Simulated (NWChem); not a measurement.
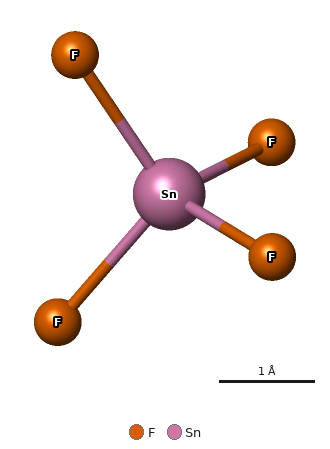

Figure 1. The input geometry (ball-and-stick view, seen on its broad side). Sticks mark near contacts. Bond lengths as drawn: F–Sn 1.88 Å.

**Run report: SnF4, energy and gradient calculation**

SnF4, computed with HF/def2-SVP, RHF, core potentials def2-SVP (NWChem 7.3.0).

The geometry comes from this level: PBE0-D4/def2-TZVP.

## The input
```python
from ase import Atoms
from ase.calculators.nwchem import NWChem

atoms = Atoms(['F', 'Sn', 'F', 'F', 'F'], positions=[
    [0.130300, -0.871400, 1.656700],
    [0.009900, -0.014700, -0.008300],
    [-1.285400, 1.340000, 0.078100],
    [-0.477600, -1.263800, -1.320800],
    [1.672500, 0.736200, -0.447200],
])

calc = NWChem(
    label='run',
    theory='scf',
    memory='2200 mb',
    basis='def2-SVP',
    basispar='spherical bse',
    scf={'nopen': '0', 'rhf': None, 'thresh': '1e-08', 'maxiter': '80'},
    **{'ecp bse': {'Sn library': 'def2-SVP'}},
)
atoms.calc = calc

forces = atoms.get_forces()
e = atoms.get_potential_energy()
print(f"E = {e:.6f} eV")
print("forces (eV/A):")
for s, f in zip(atoms.symbols, forces):
    print(f"{s:2s} {f[0]:10.5f} {f[1]:10.5f} {f[2]:10.5f}")
print("dipole (e A):", atoms.get_dipole_moment().round(4))
```

## File run.nwi
```
title "run"

permanent_dir run

scratch_dir run

start run

geometry units angstrom nocenter noautosym noautoz
  F  1.3030000000000000e-01 -8.7139999999999995e-01 1.6567000000000001e+00
  Sn 9.9000000000000008e-03 -1.4700000000000000e-02 -8.3000000000000001e-03
  F  -1.2854000000000001e+00 1.3400000000000001e+00 7.8100000000000003e-02
  F  -4.7760000000000002e-01 -1.2638000000000000e+00 -1.3208000000000000e+00
  F  1.6725000000000001e+00 7.3619999999999997e-01 -4.4719999999999999e-01
end

memory 2200 mb

basis spherical bse noprint
   * library def2-SVP
end

scf
  nopen 0
  rhf
  thresh 1e-08
  maxiter 80
end
ecp bse
  Sn library def2-SVP
end

task scf gradient
```

Run on 1 thread of Intel Xeon @ 2.50GHz (Skylake/Cascade Lake), 16 GiB of memory available, shared host.

Launch command:
```bash
export ASE_NWCHEM_COMMAND="nwchem PREFIX.nwi > PREFIX.nwo"
python run.py
```

## The program's output
```
E = -16622.286073 eV
forces (eV/A):
F     0.00123   -0.00720    0.01358
Sn    0.00195   -0.00067    0.00031
F    -0.01152    0.01229    0.00036
F    -0.00473   -0.01080   -0.01116
F     0.01306    0.00638   -0.00309
dipole (e A): [-0.0001  0.0001 -0.    ]
```

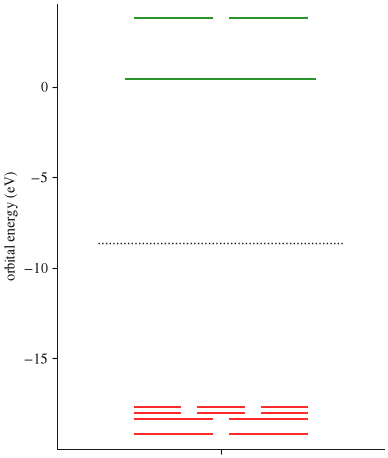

Figure 2. Orbital energies near the frontier; the dotted line parts filled from empty levels, and levels within 0.02 eV of each other stand side by side. Highest filled −17.70 eV, lowest empty 0.42 eV, 18.12 eV apart.

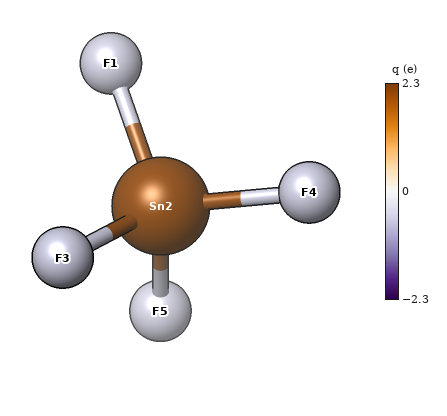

Figure 3. Mulliken charges, as the colour of each atom (ball-and-stick view, seen at a tilt; atoms are numbered from 1 in the order of the input). By element: F −0.54 and Sn +2.15 e.

## Results in brief

| quantity | value |
| --- | --- |
| outcome | converged |
| total energy | −610.857751 hartree |
| basis functions | 82 |
| largest force | 0.017 eV/Å |
| HOMO | −17.70 eV |
| LUMO | 0.42 eV |
| dipole moment | 0.00 D |
| wall time | 19 s |
| peak memory | 0.1 GiB |
